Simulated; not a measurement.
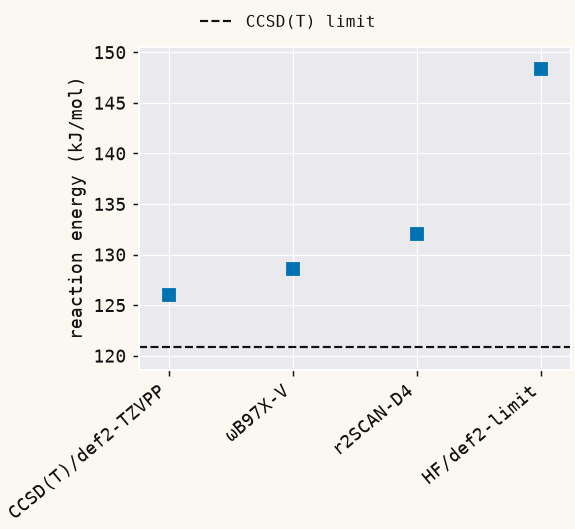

Electronic reaction energy of BH₂O₂Br (OB(O)Br) + C₂H₆ (CC) → C₂H₆BBrO (CCB(O)Br) + H₂O (O) (SMILES in brackets) at several levels (functionals in def2-TZVPP unless a basis is named), isolated molecules at PBE0-D4 triple-zeta geometries, minima by their frequencies, no zero-point or thermal terms. The line is frozen-core CCSD(T) at the basis limit (MP2 extrapolated from triple and quadruple zeta, plus CCSD(T) less MP2 in a smaller set). The distance of CCSD(T)/def2-TZVPP to the limit includes basis error. The limit lies 5.2 kJ/mol from CCSD(T)/def2-TZVPP, so the line itself is uncertain by a part of that.

Question: What do zero-point energy and temperature add?

Answer: Zero-point change −6.9 kJ/mol; at 298.15 K and 1 bar the CCSD(T) limit plus thermal terms gives an enthalpy of reaction of 117.7 and a free energy of 113.7 kJ/mol (harmonic PBE0-D4 modes, ideal gas).

Question: What range do the values span, the line included?

Answer: From 120.8 kJ/mol (CCSD(T) limit) to 148.3 kJ/mol (HF/def2-limit).

Known limits of this run: no scalar relativity up to krypton; outer-core shells are correlated without core-valence functions, which makes the correlated values less sure; one conformer of each flexible molecule.
